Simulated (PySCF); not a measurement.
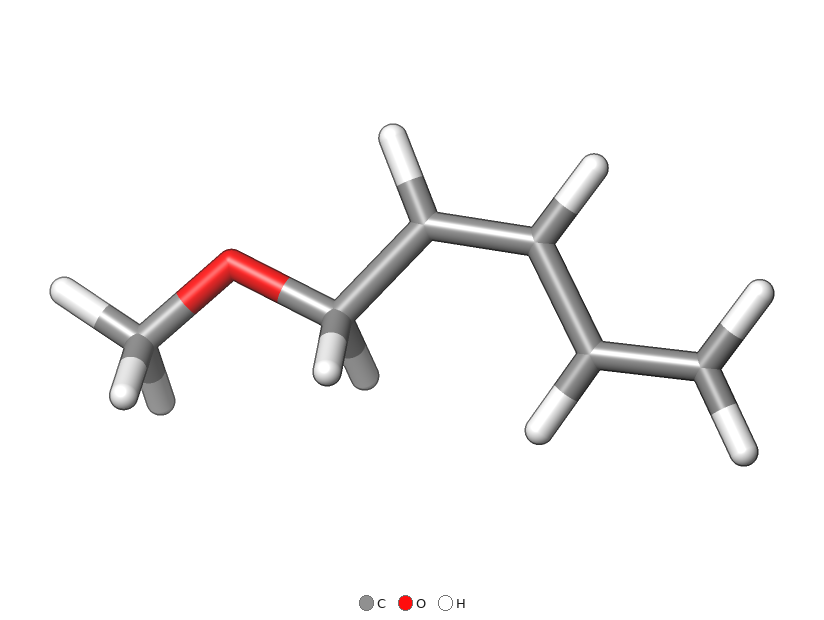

The picture shows a molecular structure as a stick model.

Geometry: an end point of a reaction path computed with GFN2-xTB.

Description:

It has 17 atoms: 6 carbon, 10 hydrogen and 1 oxygen (C6H10O). As SMILES it reads `C=C/C=C\COC`. It has no ring. Among its groups: ether, alkene. Coordination: 4 C trigonal planar; 2 C tetrahedral; 1 O bent.

The PBE0/pcSseg-1 NMR shielding run behind this (17 atoms in its input) needed 48 s of wall time on one thread (processor not recorded).
